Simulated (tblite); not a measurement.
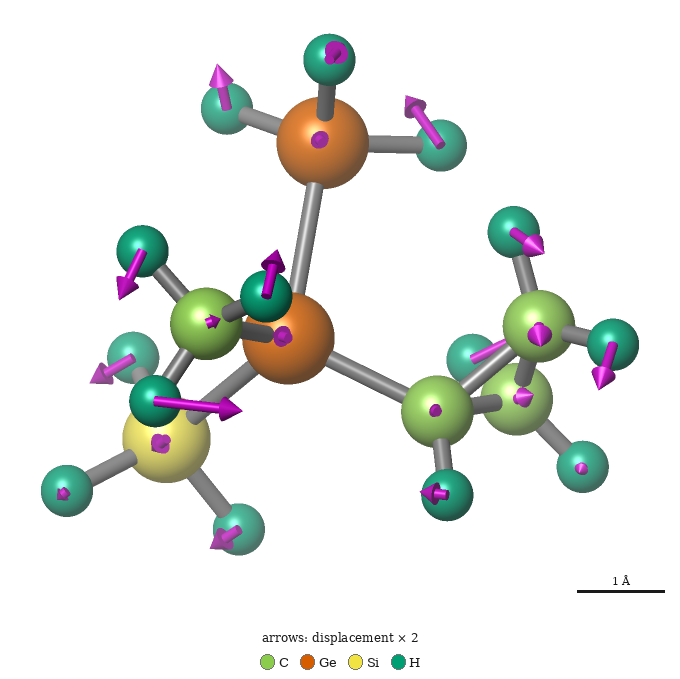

A relaxation of C$_{4}$H$_{14}$Ge$_{2}$Si. The starting structure is drawn; purple arrows show the displacements, magnified 2 times. The two geometries are superimposed by the best rigid fit.

Style: ball-and-stick. Shown at a tilt.

Method: GFN2-xTB geometry optimisation, gas phase (tblite 0.8.0). 

Which element moves most?

Hydrogen: up to 0.55 Å, against 0.21 Å for carbon.

Describe the change and its energy.

The largest move after the best rigid fit is that of an H atom, 0.55 Å. By element the largest moves are H 0.55 Å, C 0.21 Å, Si 0.16 Å, Ge 0.15 Å. Near-neighbour distances that change, for instance: C–Ge 1.919 → 1.979 Å, Ge–H 1.551 → 1.505 Å, Ge–Si 2.324 → 2.368 Å, C–H 1.123 → 1.084 Å. Among the angles between lasting bonds that change: Ge–Ge–H 106.0° → 117.3°, H–Ge–H 113.0° → 102.9°, C–Ge–C 113.1° → 105.8°. The energy falls by 55.5 kJ/mol in 98 geometry steps. Cost: 1.1 s on 1 thread of Arm Neoverse V1, with other jobs on the host.
